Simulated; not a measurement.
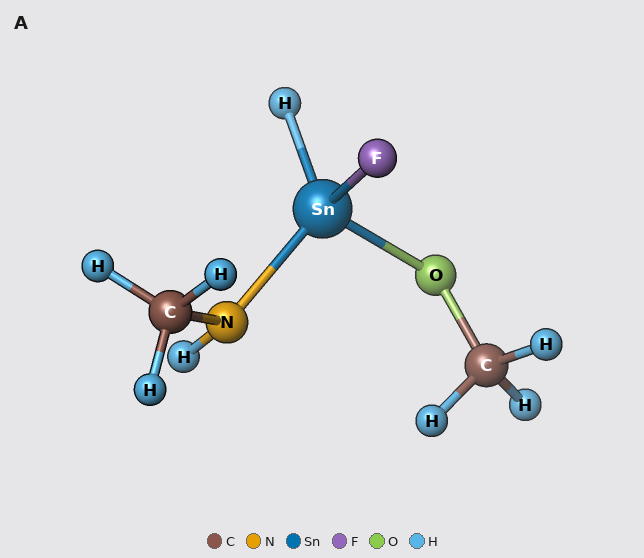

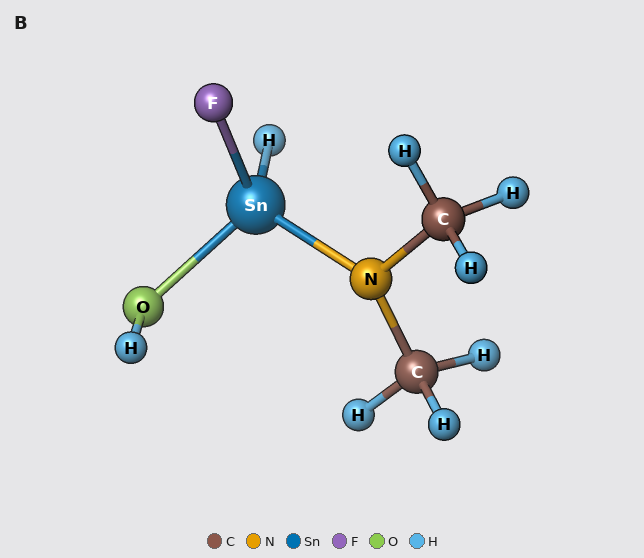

2 stationary structures of one formula. Geometries: PBE0-D4/def2-TZVP. Electronic energies: CCSD(T)/CBS (MP2 limit from def2-TZVPP and def2-QZVPP plus CCSD(T) − MP2), without zero-point energy. No frequency run is at hand to confirm each as a minimum. Each is one conformer, not always the lowest.

Question: How are they related?

Answer: They are constitutional isomers of C2H8FNOSn: A `C[NH][Sn@@H]([F])[O]C`, B `C[N](C)[Sn@@H]([OH])[F]`.

Question: Which structure is the most stable?

Answer: B is lowest; A lies 32.9 kJ/mol above it.

Give E(B) − E(A) in kJ/mol at these levels too: B2PLYP (frozen core)/def2-TZVPP; ωB97X-V/def2-TZVPP; PBE-D4/def2-TZVPP; ωB97M-V/def2-TZVPP; CCSD(T)/CBS (MP2 limit from def2-TZVPP and def2-QZVPP plus CCSD(T) − MP2); r2SCAN-D4/def2-TZVPP; PBE0-D4/def2-TZVPP; RHF-MP2 (frozen core)/def2-QZVPP.

| level | E(B) − E(A) (kJ/mol) |
| --- | --- |
| B2PLYP (frozen core)/def2-TZVPP | −28.8 |
| ωB97X-V/def2-TZVPP | −28.9 |
| PBE-D4/def2-TZVPP | −31.6 |
| ωB97M-V/def2-TZVPP | −30.6 |
| CCSD(T)/CBS (MP2 limit from def2-TZVPP and def2-QZVPP plus CCSD(T) − MP2) | −32.9 |
| r2SCAN-D4/def2-TZVPP | −31.2 |
| PBE0-D4/def2-TZVPP | −31.7 |
| RHF-MP2 (frozen core)/def2-QZVPP | −37.7 |

Cost: 14 of the runs behind this (inputs of 14 atoms) took 1.9 to 4.8 s of wall time each (median 2.9 s), on one NVIDIA H100 GPU, with 2 threads of AMD EPYC 7R13. Of these: PBE0-D4/def2-TZVPP single point (2 runs), 1.9 to 2.5 s each; MP2/def2-QZVPP single point (2 runs), 3.7 to 4.8 s each. Each time covers all that its run computed. The hosts and some GPUs were shared with other jobs. The program was a development build.
